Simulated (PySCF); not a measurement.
# I²⁺: atomic calculation

System: I²⁺, configuration 1s2 2s2 2p6 3s2 3p6 3d10 4s2 4p6 4d10 5s1 5p4, multiplicity 4.
Method: unrestricted LDA, x2c-TZVPPall plus 1 even-tempered diffuse shell per l, spin-free X2C-1e, Gaussian nucleus (PySCF).

Input:
```python
from pyscf import gto, scf, dft, mp, cc
import basis_set_exchange as bse
mol = gto.M(atom="I 0 0 0", charge=2, spin=3, symmetry="D2h",
            basis=gto.basis.parse(bse.get_basis("x2c-TZVPPall", elements=["I"], fmt="nwchem", augment_diffuse=1)),
            nucmod="G")
mf = dft.UKS(mol, xc="LDA,VWN").sfx2c1e()
mf.irrep_nelec = {'Ag': (9, 8), 'B1g': (2, 2), 'B2g': (2, 2), 'B3g': (2, 2), 'B1u': (4, 3), 'B2u': (4, 4), 'B3u': (4, 3)}
mf.kernel()
```

The script is an equivalent of what the driver set up; the driver started from orbitals of its own, so the log can be shorter than this script's would be, and it computed the properties (radii, ⟨L²⟩, response) afterwards. It held the occupations shell by shell, which the script's counts by irreducible representation don't always enforce.

The program's output (extracts):
```
damping factor = 0
level_shift factor = 0
DIIS = <class 'pyscf.scf.diis.CDIIS'>
diis_start_cycle = 1
diis_space = 10
diis_damp = 0
SCF conv_tol = 1e-09
SCF conv_tol_grad = None
number electrons alpha = 27  beta = 24
XC functionals = LDA,VWN
    P. A. M. Dirac.,  Math. Proc. Cambridge Philos. Soc. 26, 376 (1930)
    F. Bloch.,  Z. Phys. 57, 545 (1929)
    S. H. Vosko, L. Wilk, and M. Nusair.,  Can. J. Phys. 58, 1200 (1980)
cycle= 1 E= -7107.52545944116  delta_E= -0.0225  |g|= 0.0579  |ddm|= 0.361
cycle= 2 E= -7107.52572442626  delta_E= -0.000265  |g|= 0.0145  |ddm|= 0.0611
cycle= 3 E= -7107.52574285998  delta_E= -1.84e-05  |g|= 0.00441  |ddm|= 0.0106
cycle= 4 E= -7107.52574566416  delta_E= -2.8e-06  |g|= 0.000279  |ddm|= 0.00379
cycle= 5 E= -7107.52574568553  delta_E= -2.14e-08  |g|= 1.08e-05  |ddm|= 0.000486
cycle= 6 E= -7107.52574568558  delta_E= -5.46e-11  |g|= 7.78e-07  |ddm|= 2.44e-05
converged SCF energy = -7107.52574568558  <S^2> = 3.7517695  2S+1 = 4.0008847
```

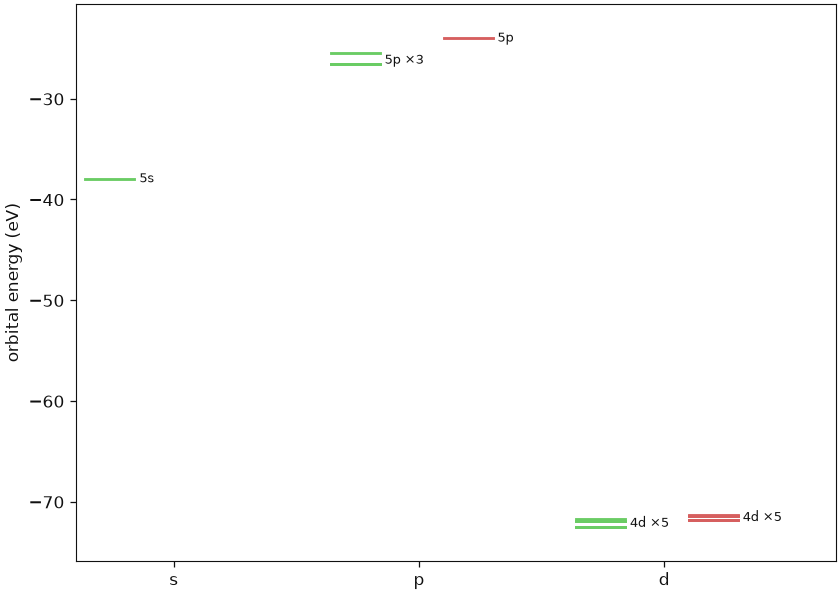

Figure 1. Orbital energies of the mean field, from the top down to −72.5 eV, by angular momentum, α spin at the left of each column and β at the right; ×n counts the orbitals under one label. Empty levels that the record names by l alone aren't drawn. The highest filled orbital is 5p β at −24.0 eV, the lowest empty one s β at −35.6 eV.

Key numbers:

- outcome: converged
- total energy: −7107.5257 hartree
- ⟨S²⟩: 3.752
- ⟨L²⟩: 2.01
- SCF iterations: 6
- hardware: 1 CPU thread, shared host
- CPU time: 1.2 s (integrals apart)

Remarks:

The driver held the occupations shell by shell, and empty s levels lie below the filled 5p. This is not the ground configuration of the species.
